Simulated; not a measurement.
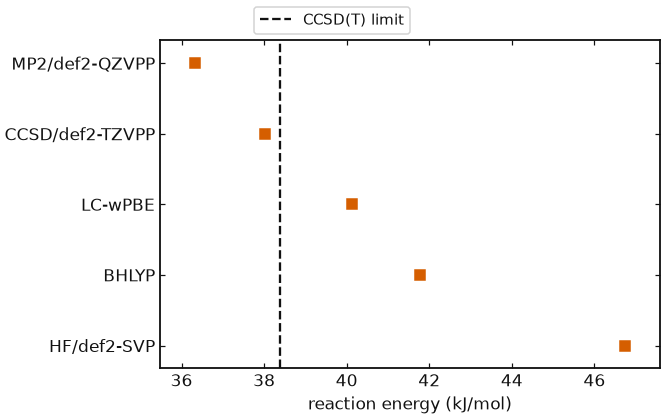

Electronic reaction energy of BN₂H₅S (NB(N)S) + BSiH₄SF (FB[SiH2]S) → BNH₄S₂ (NB(S)S) + BSiNH₅F (N[SiH2]BF) (SMILES in brackets) at several levels (functionals in def2-TZVPP unless a basis is named), isolated molecules at PBE0-D4 triple-zeta geometries, minima by their frequencies, no zero-point or thermal terms. The line is frozen-core CCSD(T) at the basis limit (MP2 extrapolated from triple and quadruple zeta, plus CCSD(T) less MP2 in a smaller set). The distance of MP2/def2-QZVPP, CCSD/def2-TZVPP and HF/def2-SVP to the limit includes basis error.

> What range do the values span, the line included?

From 36.3 kJ/mol (MP2/def2-QZVPP) to 46.7 kJ/mol (HF/def2-SVP).

> Which level comes closest to the line (CCSD(T) limit), and which misses most?

Closest CCSD/def2-TZVPP (38.0 kJ/mol), against 38.4 kJ/mol; farthest HF/def2-SVP (46.7 kJ/mol).

Note: one conformer of each flexible molecule.
